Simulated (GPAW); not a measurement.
**Molecular dynamics, with input and output: ZnF₂**

System: ZnF₂.
Method: SVWN5/real-space grid, scalar-relativistic datasets (GPAW 26.7.0).

The geometry comes from this level: GFN1-xTB.

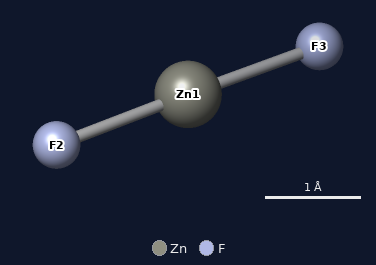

*The starting structure (ball-and-stick view, seen at a tilt; atoms are numbered from 1 in the order of the input). Sticks mark near contacts.*

Bond lengths as drawn: F–Zn 1.66 Å.

## Results in brief

- outcome: finished
- mean temperature over the second half: 232 K
- trajectory: 51 frames kept, 50 fs
- hardware: 1 thread of Intel Xeon @ 2.70GHz, 189 GiB of memory available, shared host
- wall time: 12 min
- peak memory: 0.57 GiB

## Notes

Further notes kept with the run: datasets made with stock radii, not tested. So short a trajectory is not equilibrated.

## Input (run.py)
```python
import numpy as np
from ase import Atoms, units
from ase.md.langevin import Langevin
from ase.md.velocitydistribution import MaxwellBoltzmannDistribution, Stationary, ZeroRotation
from gpaw import GPAW, setup_paths
from gpaw.atom.configurations import parameters
from gpaw.atom.generator import Generator

molecule = Atoms(["Zn", "F", "F"],
    positions=[[ -0.009230,  -0.005300,  -0.000580],
               [ -0.012290,  -0.018300,   1.657000],
               [  0.021520,   0.023590,  -1.656420]])
molecule.center(vacuum=5.0)

for symbol in ["F", "Zn"]:
    Generator(symbol, xcname="LDA_X+LDA_C_VWN", scalarrel=True, nofiles=True, txt=None).run(**parameters[symbol])
setup_paths.insert(0, ".")

calculator = GPAW(mode="fd",
                  h=0.2,
                  xc="LDA_X+LDA_C_VWN",
                  maxiter=100,
                  symmetry="off",
                  txt="mol.txt")
molecule.calc = calculator

rng = np.random.default_rng(550)
MaxwellBoltzmannDistribution(molecule, temperature_K=100, rng=rng)
Stationary(molecule)
ZeroRotation(molecule)
dyn = Langevin(molecule, timestep=1.0 * units.fs, temperature_K=100, friction=0.01 / units.fs, rng=rng, trajectory="md.traj", logfile="-")
dyn.run(50)
```

Command:
```bash
python3 -u run.py | tee run.out
```

## Log
```
DeprecationWarning: Use thermalize_momenta
FutureWarning: The implementation of `fixcm=True` in `Langevin` does not strictly sample the correct NVT distributions. The deviations are typically small for large systems but can be more pronounced for small systems. Use `fixcm=False` together with `ase.constraints.FixCom`. `fixcm` is deprecated since ASE 3.28.0 and will be removed in a future release.
  warnings.warn(msg, FutureWarning)
Time[ps]      Etot[eV]     Epot[eV]     Ekin[eV]    T[K]
0.0000         -11.4528     -11.4994       0.0466   120.2
0.0010         -11.4523     -11.5054       0.0531   136.9
0.0020         -11.4446     -11.5111       0.0665   171.4
0.0030         -11.4438     -11.5149       0.0712   183.5
0.0040         -11.4502     -11.5164       0.0662   170.8
0.0050         -11.4474     -11.5166       0.0692   178.4
0.0060         -11.4490     -11.5153       0.0663   170.9
0.0070         -11.4496     -11.5122       0.0625   161.2
0.0080         -11.4575     -11.5085       0.0510   131.5
0.0090         -11.4569     -11.5047       0.0478   123.3
0.0100         -11.4584     -11.5005       0.0421   108.4
0.0110         -11.4568     -11.4976       0.0408   105.3
0.0120         -11.4606     -11.4954       0.0348    89.7
0.0130         -11.4589     -11.4945       0.0356    91.8
0.0140         -11.4596     -11.4943       0.0348    89.6
0.0150         -11.4605     -11.4956       0.0351    90.4
0.0160         -11.4643     -11.4969       0.0326    84.1
0.0170         -11.4585     -11.4996       0.0411   106.0
0.0180         -11.4544     -11.5047       0.0503   129.6
0.0190         -11.4548     -11.5107       0.0559   144.2
0.0200         -11.4411     -11.5187       0.0776   200.1
0.0210         -11.4327     -11.5284       0.0956   246.6
0.0220         -11.4347     -11.5367       0.1021   263.3
0.0230         -11.4365     -11.5449       0.1084   279.5
0.0240         -11.4342     -11.5526       0.1184   305.3
0.0250         -11.4209     -11.5586       0.1378   355.3
0.0260         -11.4244     -11.5622       0.1378   355.3
0.0270         -11.4329     -11.5627       0.1297   334.5
0.0280         -11.4276     -11.5605       0.1329   342.6
0.0290         -11.4409     -11.5568       0.1159   298.8
0.0300         -11.4387     -11.5511       0.1125   290.1
0.0310         -11.4422     -11.5452       0.1030   265.6
0.0320         -11.4480     -11.5392       0.0913   235.3
0.0330         -11.4395     -11.5344       0.0949   244.7
0.0340         -11.4473     -11.5316       0.0843   217.4
0.0350         -11.4520     -11.5305       0.0785   202.4
0.0360         -11.4457     -11.5297       0.0840   216.7
0.0370         -11.4430     -11.5288       0.0857   221.0
0.0380         -11.4473     -11.5278       0.0805   207.6
0.0390         -11.4590     -11.5270       0.0680   175.2
0.0400         -11.4571     -11.5266       0.0695   179.1
0.0410         -11.4624     -11.5265       0.0641   165.3
0.0420         -11.4629     -11.5274       0.0645   166.3
0.0430         -11.4600     -11.5279       0.0679   175.1
0.0440         -11.4516     -11.5293       0.0777   200.3
0.0450         -11.4506     -11.5306       0.0800   206.4
0.0460         -11.4591     -11.5321       0.0730   188.2
0.0470         -11.4643     -11.5336       0.0693   178.7
0.0480         -11.4552     -11.5346       0.0794   204.6
0.0490         -11.4562     -11.5348       0.0785   202.5
0.0500         -11.4528     -11.5342       0.0814   209.8
```

## Trajectory as extended XYZ (Å, eV, eV/Å), 51 frames, from step=0 to step=50
```
3
Properties=species:S:1:pos:R:3:forces:R:3 step=0 time_fs=0.0 energy=-11.49942 temperature=120.2
Zn    5.0031    5.0130    6.6558    0.0560   0.0326   0.0451
F     5.0000    5.0000    8.3134   -0.1692  -0.2294   0.7776
F     5.0338    5.0419    5.0000    0.1364   0.2108  -0.8214
3
Properties=species:S:1:pos:R:3:forces:R:3 step=1 time_fs=1.0 energy=-11.50542 temperature=136.9
Zn    5.0038    5.0133    6.6563    0.0518   0.0322  -0.0296
F     4.9985    4.9994    8.3172   -0.1778  -0.2221   0.6343
F     5.0326    5.0415    4.9949    0.1114   0.1811  -0.5970
3
Properties=species:S:1:pos:R:3:forces:R:3 step=2 time_fs=2.0 energy=-11.51106 temperature=171.4
Zn    5.0048    5.0135    6.6567    0.0461   0.0320  -0.0991
F     4.9963    4.9988    8.3217   -0.2027  -0.2293   0.4615
F     5.0315    5.0414    4.9891    0.1015   0.1792  -0.3251
3
Properties=species:S:1:pos:R:3:forces:R:3 step=3 time_fs=3.0 energy=-11.51494 temperature=183.5
Zn    5.0057    5.0138    6.6572    0.0397   0.0312  -0.1760
F     4.9940    4.9980    8.3261   -0.2423  -0.2451   0.3046
F     5.0304    5.0411    4.9830    0.0999   0.2066  -0.0727
3
Properties=species:S:1:pos:R:3:forces:R:3 step=4 time_fs=4.0 energy=-11.51642 temperature=170.8
Zn    5.0067    5.0141    6.6576    0.0309   0.0295  -0.2266
F     4.9917    4.9969    8.3309   -0.2781  -0.2596   0.1532
F     5.0290    5.0410    4.9771    0.1040   0.2462   0.1268
3
Properties=species:S:1:pos:R:3:forces:R:3 step=5 time_fs=5.0 energy=-11.51661 temperature=178.4
Zn    5.0078    5.0145    6.6578    0.0210   0.0263  -0.2547
F     4.9888    4.9956    8.3356   -0.2978  -0.2515   0.0008
F     5.0281    5.0408    4.9715    0.1249   0.2768   0.3111
3
Properties=species:S:1:pos:R:3:forces:R:3 step=6 time_fs=6.0 energy=-11.51530 temperature=170.9
Zn    5.0088    5.0152    6.6581    0.0107   0.0203  -0.2762
F     4.9858    4.9936    8.3403   -0.2898  -0.2323  -0.1739
F     5.0275    5.0406    4.9662    0.1540   0.2827   0.5002
3
Properties=species:S:1:pos:R:3:forces:R:3 step=7 time_fs=7.0 energy=-11.51215 temperature=161.2
Zn    5.0097    5.0158    6.6582    0.0007   0.0136  -0.2787
F     4.9830    4.9910    8.3450   -0.2822  -0.2367  -0.3695
F     5.0269    5.0407    4.9613    0.1704   0.2768   0.6789
3
Properties=species:S:1:pos:R:3:forces:R:3 step=8 time_fs=8.0 energy=-11.50852 temperature=131.5
Zn    5.0105    5.0165    6.6582   -0.0088   0.0061  -0.2686
F     4.9803    4.9883    8.3495   -0.2936  -0.2660  -0.5297
F     5.0265    5.0412    4.9569    0.1810   0.2650   0.8375
3
Properties=species:S:1:pos:R:3:forces:R:3 step=9 time_fs=9.0 energy=-11.50468 temperature=123.3
Zn    5.0113    5.0171    6.6581   -0.0193  -0.0003  -0.2455
F     4.9773    4.9857    8.3535   -0.3047  -0.2837  -0.6791
F     5.0262    5.0420    4.9532    0.1890   0.2486   0.9682
3
Properties=species:S:1:pos:R:3:forces:R:3 step=10 time_fs=10.0 energy=-11.50048 temperature=108.4
Zn    5.0122    5.0176    6.6579   -0.0314  -0.0065  -0.2042
F     4.9738    4.9831    8.3572   -0.2960  -0.2786  -0.8478
F     5.0262    5.0429    4.9503    0.1971   0.2387   1.0601
3
Properties=species:S:1:pos:R:3:forces:R:3 step=11 time_fs=11.0 energy=-11.49760 temperature=105.3
Zn    5.0129    5.0179    6.6574   -0.0428  -0.0116  -0.1332
F     4.9701    4.9806    8.3608   -0.3119  -0.2662  -1.0206
F     5.0267    5.0442    4.9482    0.2085   0.2349   1.1108
3
Properties=species:S:1:pos:R:3:forces:R:3 step=12 time_fs=12.0 energy=-11.49540 temperature=89.7
Zn    5.0139    5.0181    6.6568   -0.0563  -0.0157  -0.0444
F     4.9662    4.9782    8.3640   -0.3703  -0.2876  -1.1527
F     5.0271    5.0460    4.9471    0.2165   0.2326   1.1247
3
Properties=species:S:1:pos:R:3:forces:R:3 step=13 time_fs=13.0 energy=-11.49453 temperature=91.8
Zn    5.0146    5.0183    6.6560   -0.0688  -0.0203   0.0698
F     4.9623    4.9759    8.3670   -0.4268  -0.3356  -1.2463
F     5.0278    5.0476    4.9469    0.2239   0.2303   1.1056
3
Properties=species:S:1:pos:R:3:forces:R:3 step=14 time_fs=14.0 energy=-11.49431 temperature=89.6
Zn    5.0153    5.0184    6.6551   -0.0814  -0.0243   0.2048
F     4.9582    4.9740    8.3698   -0.4277  -0.3725  -1.3189
F     5.0287    5.0491    4.9474    0.2311   0.2249   1.0598
3
Properties=species:S:1:pos:R:3:forces:R:3 step=15 time_fs=15.0 energy=-11.49555 temperature=90.4
Zn    5.0160    5.0183    6.6541   -0.0952  -0.0269   0.3374
F     4.9537    4.9724    8.3717   -0.3483  -0.3837  -1.3836
F     5.0297    5.0507    4.9488    0.2335   0.2167   0.9918
3
Properties=species:S:1:pos:R:3:forces:R:3 step=16 time_fs=16.0 energy=-11.49694 temperature=84.1
Zn    5.0167    5.0183    6.6531   -0.1082  -0.0314   0.4752
F     4.9495    4.9703    8.3733   -0.2389  -0.3707  -1.4492
F     5.0305    5.0522    4.9505    0.2324   0.2117   0.9129
3
Properties=species:S:1:pos:R:3:forces:R:3 step=17 time_fs=17.0 energy=-11.49964 temperature=106.0
Zn    5.0172    5.0184    6.6523   -0.1198  -0.0364   0.5942
F     4.9456    4.9679    8.3739   -0.1457  -0.3501  -1.4807
F     5.0314    5.0540    4.9528    0.2315   0.2119   0.8272
3
Properties=species:S:1:pos:R:3:forces:R:3 step=18 time_fs=18.0 energy=-11.50467 temperature=129.6
Zn    5.0178    5.0186    6.6516   -0.1309  -0.0423   0.7028
F     4.9413    4.9650    8.3732   -0.0740  -0.3312  -1.4730
F     5.0326    5.0559    4.9559    0.2332   0.2206   0.7247
3
Properties=species:S:1:pos:R:3:forces:R:3 step=19 time_fs=19.0 energy=-11.51072 temperature=144.2
Zn    5.0184    5.0190    6.6511   -0.1417  -0.0500   0.7837
F     4.9367    4.9616    8.3715   -0.0226  -0.3128  -1.4332
F     5.0340    5.0576    4.9591    0.2394   0.2423   0.6254
3
Properties=species:S:1:pos:R:3:forces:R:3 step=20 time_fs=20.0 energy=-11.51872 temperature=200.1
Zn    5.0188    5.0193    6.6507   -0.1496  -0.0574   0.8577
F     4.9325    4.9580    8.3686    0.0455  -0.2727  -1.3671
F     5.0357    5.0596    4.9632    0.2417   0.2827   0.4869
3
Properties=species:S:1:pos:R:3:forces:R:3 step=21 time_fs=21.0 energy=-11.52837 temperature=246.6
Zn    5.0193    5.0195    6.6504   -0.1572  -0.0629   0.9253
F     4.9280    4.9542    8.3643    0.0959  -0.2410  -1.2885
F     5.0377    5.0623    4.9682    0.2430   0.3378   0.2930
3
Properties=species:S:1:pos:R:3:forces:R:3 step=22 time_fs=22.0 energy=-11.53675 temperature=263.3
Zn    5.0197    5.0195    6.6502   -0.1638  -0.0672   0.9978
F     4.9236    4.9503    8.3598    0.1052  -0.2312  -1.2220
F     5.0396    5.0656    4.9736    0.2575   0.3855   0.0700
3
Properties=species:S:1:pos:R:3:forces:R:3 step=23 time_fs=23.0 energy=-11.54485 temperature=279.5
Zn    5.0200    5.0195    6.6502   -0.1674  -0.0711   1.0398
F     4.9196    4.9460    8.3546    0.1017  -0.1914  -1.1045
F     5.0419    5.0692    4.9788    0.2665   0.4236  -0.1592
3
Properties=species:S:1:pos:R:3:forces:R:3 step=24 time_fs=24.0 energy=-11.55262 temperature=305.3
Zn    5.0202    5.0195    6.6502   -0.1685  -0.0741   1.0563
F     4.9159    4.9414    8.3490    0.1295  -0.1553  -0.9496
F     5.0443    5.0732    4.9838    0.2883   0.4650  -0.3522
3
Properties=species:S:1:pos:R:3:forces:R:3 step=25 time_fs=25.0 energy=-11.55864 temperature=355.3
Zn    5.0203    5.0196    6.6504   -0.1678  -0.0775   1.0646
F     4.9124    4.9362    8.3431    0.1941  -0.1156  -0.7637
F     5.0471    5.0780    4.9890    0.2971   0.4781  -0.5355
3
Properties=species:S:1:pos:R:3:forces:R:3 step=26 time_fs=26.0 energy=-11.56219 temperature=355.3
Zn    5.0205    5.0196    6.6505   -0.1673  -0.0801   1.0851
F     4.9090    4.9308    8.3371    0.2540  -0.0492  -0.5453
F     5.0498    5.0833    4.9944    0.2968   0.4378  -0.7386
3
Properties=species:S:1:pos:R:3:forces:R:3 step=27 time_fs=27.0 energy=-11.56266 temperature=334.5
Zn    5.0206    5.0195    6.6505   -0.1661  -0.0828   1.1075
F     4.9060    4.9254    8.3315    0.2765   0.0196  -0.3246
F     5.0523    5.0888    4.9995    0.3198   0.3846  -0.9331
3
Properties=species:S:1:pos:R:3:forces:R:3 step=28 time_fs=28.0 energy=-11.56047 temperature=342.6
Zn    5.0206    5.0196    6.6504   -0.1645  -0.0875   1.1361
F     4.9032    4.9194    8.3262    0.3282   0.0809  -0.1450
F     5.0549    5.0946    5.0042    0.3631   0.3143  -1.1260
3
Properties=species:S:1:pos:R:3:forces:R:3 step=29 time_fs=29.0 energy=-11.55678 temperature=298.8
Zn    5.0208    5.0198    6.6505   -0.1624  -0.0915   1.1333
F     4.9010    4.9133    8.3212    0.3682   0.1671   0.0444
F     5.0572    5.1004    5.0083    0.3660   0.2251  -1.3037
3
Properties=species:S:1:pos:R:3:forces:R:3 step=30 time_fs=30.0 energy=-11.55114 temperature=290.1
Zn    5.0210    5.0201    6.6506   -0.1595  -0.0949   1.1126
F     4.8990    4.9071    8.3163    0.3377   0.2274   0.2262
F     5.0591    5.1061    5.0118    0.3589   0.1515  -1.4621
3
Properties=species:S:1:pos:R:3:forces:R:3 step=31 time_fs=31.0 energy=-11.54525 temperature=265.6
Zn    5.0214    5.0204    6.6509   -0.1576  -0.0971   1.0676
F     4.8967    4.9007    8.3120    0.3005   0.2536   0.3563
F     5.0609    5.1119    5.0145    0.3660   0.1108  -1.5733
3
Properties=species:S:1:pos:R:3:forces:R:3 step=32 time_fs=32.0 energy=-11.53921 temperature=235.3
Zn    5.0219    5.0208    6.6512   -0.1555  -0.0982   1.0074
F     4.8941    4.8947    8.3079    0.3049   0.2961   0.4793
F     5.0629    5.1173    5.0167    0.3998   0.1079  -1.6354
3
Properties=species:S:1:pos:R:3:forces:R:3 step=33 time_fs=33.0 energy=-11.53438 temperature=244.7
Zn    5.0224    5.0213    6.6517   -0.1520  -0.0967   0.9002
F     4.8915    4.8887    8.3042    0.3266   0.3351   0.6140
F     5.0651    5.1226    5.0176    0.4356   0.1053  -1.6441
3
Properties=species:S:1:pos:R:3:forces:R:3 step=34 time_fs=34.0 energy=-11.53157 temperature=217.4
Zn    5.0229    5.0217    6.6523   -0.1468  -0.0908   0.7509
F     4.8891    4.8828    8.3010    0.3399   0.3363   0.7449
F     5.0674    5.1278    5.0175    0.4644   0.0949  -1.5938
3
Properties=species:S:1:pos:R:3:forces:R:3 step=35 time_fs=35.0 energy=-11.53049 temperature=202.4
Zn    5.0236    5.0223    6.6532   -0.1399  -0.0812   0.5531
F     4.8866    4.8775    8.2980    0.3636   0.3505   0.8850
F     5.0697    5.1326    5.0162    0.4805   0.0504  -1.4735
3
Properties=species:S:1:pos:R:3:forces:R:3 step=36 time_fs=36.0 energy=-11.52974 temperature=216.7
Zn    5.0243    5.0227    6.6543   -0.1314  -0.0664   0.3157
F     4.8841    4.8723    8.2954    0.3838   0.3691   1.0384
F     5.0722    5.1377    5.0141    0.4796  -0.0396  -1.2990
3
Properties=species:S:1:pos:R:3:forces:R:3 step=37 time_fs=37.0 energy=-11.52876 temperature=221.0
Zn    5.0250    5.0232    6.6553   -0.1223  -0.0520   0.0892
F     4.8817    4.8670    8.2933    0.3745   0.3406   1.1633
F     5.0752    5.1428    5.0116    0.4674  -0.1405  -1.1190
3
Properties=species:S:1:pos:R:3:forces:R:3 step=38 time_fs=38.0 energy=-11.52776 temperature=207.6
Zn    5.0255    5.0236    6.6562   -0.1134  -0.0373  -0.1141
F     4.8795    4.8620    8.2917    0.3443   0.2876   1.2520
F     5.0785    5.1479    5.0089    0.4532  -0.2168  -0.9455
3
Properties=species:S:1:pos:R:3:forces:R:3 step=39 time_fs=39.0 energy=-11.52700 temperature=175.2
Zn    5.0261    5.0239    6.6571   -0.1044  -0.0228  -0.3066
F     4.8773    4.8574    8.2905    0.3129   0.2420   1.3236
F     5.0819    5.1526    5.0060    0.4310  -0.2662  -0.7611
3
Properties=species:S:1:pos:R:3:forces:R:3 step=40 time_fs=40.0 energy=-11.52659 temperature=179.1
Zn    5.0267    5.0244    6.6580   -0.0954  -0.0086  -0.4954
F     4.8753    4.8531    8.2899    0.3008   0.2066   1.3739
F     5.0856    5.1568    5.0027    0.3919  -0.2970  -0.5688
3
Properties=species:S:1:pos:R:3:forces:R:3 step=41 time_fs=41.0 energy=-11.52648 temperature=165.3
Zn    5.0273    5.0250    6.6589   -0.0869   0.0037  -0.6646
F     4.8733    4.8490    8.2899    0.2914   0.1682   1.3976
F     5.0894    5.1607    4.9990    0.3525  -0.2972  -0.4031
3
Properties=species:S:1:pos:R:3:forces:R:3 step=42 time_fs=42.0 energy=-11.52744 temperature=166.3
Zn    5.0277    5.0255    6.6597   -0.0795   0.0137  -0.8005
F     4.8716    4.8449    8.2906    0.2799   0.1264   1.3855
F     5.0934    5.1645    4.9953    0.2977  -0.2719  -0.2539
3
Properties=species:S:1:pos:R:3:forces:R:3 step=43 time_fs=43.0 energy=-11.52791 temperature=175.1
Zn    5.0284    5.0258    6.6604   -0.0758   0.0206  -0.8955
F     4.8699    4.8407    8.2917    0.2688   0.0855   1.3290
F     5.0973    5.1683    4.9919    0.2482  -0.2358  -0.1094
3
Properties=species:S:1:pos:R:3:forces:R:3 step=44 time_fs=44.0 energy=-11.52933 temperature=200.3
Zn    5.0291    5.0264    6.6607   -0.0748   0.0224  -0.9432
F     4.8682    4.8361    8.2934    0.2650   0.0343   1.2364
F     5.1013    5.1724    4.9885    0.1972  -0.2198   0.0358
3
Properties=species:S:1:pos:R:3:forces:R:3 step=45 time_fs=45.0 energy=-11.53065 temperature=206.4
Zn    5.0297    5.0270    6.6610   -0.0755   0.0190  -0.9574
F     4.8667    4.8308    8.2957    0.2720  -0.0228   1.1126
F     5.1054    5.1763    4.9855    0.1452  -0.2356   0.1714
3
Properties=species:S:1:pos:R:3:forces:R:3 step=46 time_fs=46.0 energy=-11.53208 temperature=188.2
Zn    5.0302    5.0278    6.6610   -0.0779   0.0090  -0.9205
F     4.8654    4.8256    8.2983    0.2879  -0.0706   0.9570
F     5.1098    5.1797    4.9831    0.0998  -0.2542   0.2708
3
Properties=species:S:1:pos:R:3:forces:R:3 step=47 time_fs=47.0 energy=-11.53362 temperature=178.7
Zn    5.0308    5.0287    6.6610   -0.0822  -0.0045  -0.8650
F     4.8641    4.8206    8.3012    0.3204  -0.1126   0.7834
F     5.1140    5.1825    4.9808    0.0441  -0.2651   0.3577
3
Properties=species:S:1:pos:R:3:forces:R:3 step=48 time_fs=48.0 energy=-11.53460 temperature=204.6
Zn    5.0314    5.0296    6.6609   -0.0894  -0.0223  -0.7845
F     4.8626    4.8155    8.3048    0.3674  -0.1293   0.5684
F     5.1183    5.1849    4.9784   -0.0114  -0.2808   0.4409
3
Properties=species:S:1:pos:R:3:forces:R:3 step=49 time_fs=49.0 energy=-11.53477 temperature=202.5
Zn    5.0321    5.0306    6.6605   -0.0996  -0.0453  -0.6671
F     4.8610    4.8105    8.3090    0.4095  -0.1292   0.3370
F     5.1227    5.1872    4.9763   -0.0657  -0.3018   0.5118
3
Properties=species:S:1:pos:R:3:forces:R:3 step=50 time_fs=50.0 energy=-11.53419 temperature=209.8
Zn    5.0328    5.0314    6.6599   -0.1117  -0.0707  -0.5255
F     4.8596    4.8054    8.3135    0.4160  -0.1441   0.1236
F     5.1270    5.1895    4.9744   -0.1164  -0.3113   0.5761
```

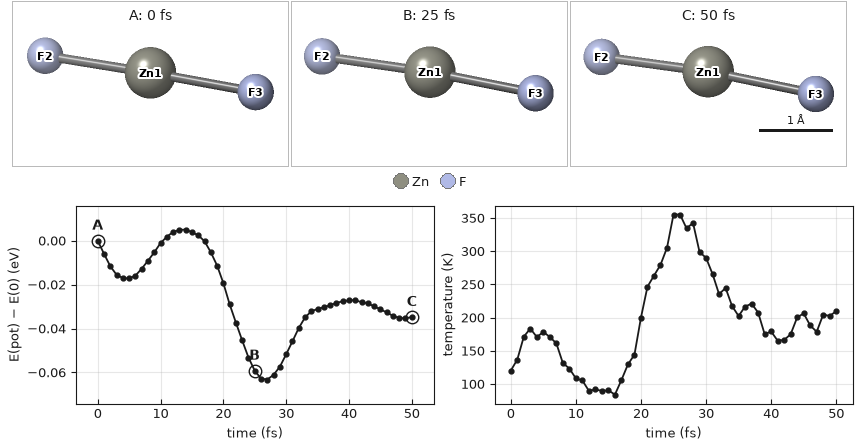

*Frames of the molecular dynamics (ball-and-stick, seen at a tilt) above the curves, on which the letters mark them.*

The trajectory kept here has 51 frames over 50 fs. The temperature starts at 120 K, ranges from 84 to 355 K and averages 232 K over the second half. The potential energy ends 0.035 eV below its first value. After an unweighted best fit of the last frame on the first, the root-mean-square displacement is 0.03 Å.
